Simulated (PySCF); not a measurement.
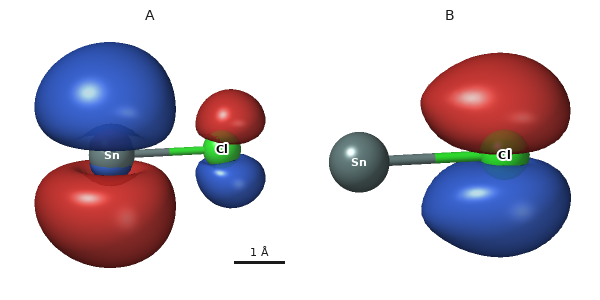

Figure 1: SnCl (charge +1). Two frontier orbitals, each drawn at the value that holds 80 % of its norm (blue and red are the two phases), in no order; of a degenerate pair one member is drawn.

Core potentials replace the inner electrons of Sn.

Computed with PBE0/cc-pVDZ(-PP), non-relativistic Hamiltonian with scalar-relativistic core potentials where named, at a bond length of 2.295 Å (PySCF).

Question: Label each orbital by symmetry, say whether it is occupied, and order them by energy.

Answer: Orbital B: π, occupied, −15.16 eV; mainly on Cl (90 %).
Orbital A: π, empty, −9.13 eV; mainly on Sn (90 %).
